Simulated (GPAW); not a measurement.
# Eigenchannels: one C atom in an In chain

The transmission of one C atom in an In chain is taken apart here into eigenchannels, independent ways through the junction (RPBE in GPAW, DZP basis). They are numbered by size at each energy, so that one number can stand for different waves at different energies. The atoms stand where they were built, without relaxation. Spin–orbit coupling is left out. Both spins are treated alike.

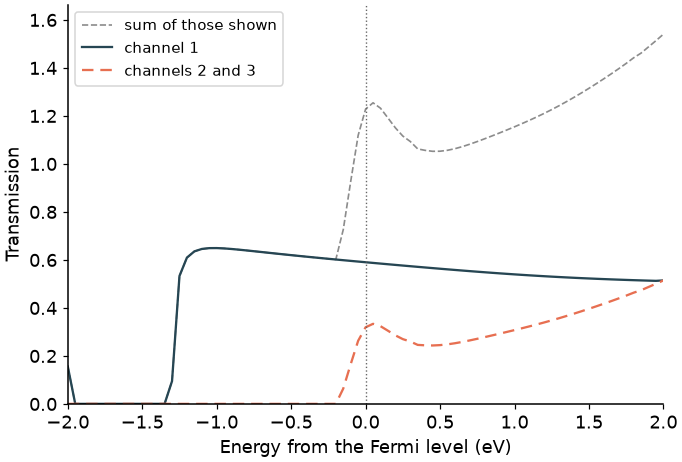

At the Fermi level channel 1, channel 2 and channel 3 pass 0.59, 0.32 and 0.32 of an electron wave for each spin. In this window channel 2 passes more than a tenth only from −0.10 eV on. The leads are straight, evenly spaced chains, which a free chain of such atoms needn't be.

Unless a measurement is named, the values are calculated.

Run time: 60 s on 1 thread of Intel Xeon Platinum 8488C (Sapphire Rapids), shared host (GPAW, transmission, RPBE, LCAO, In10C, 11 atoms, k-mesh 1×1×3, basis dzp, transverse mesh 1×1).
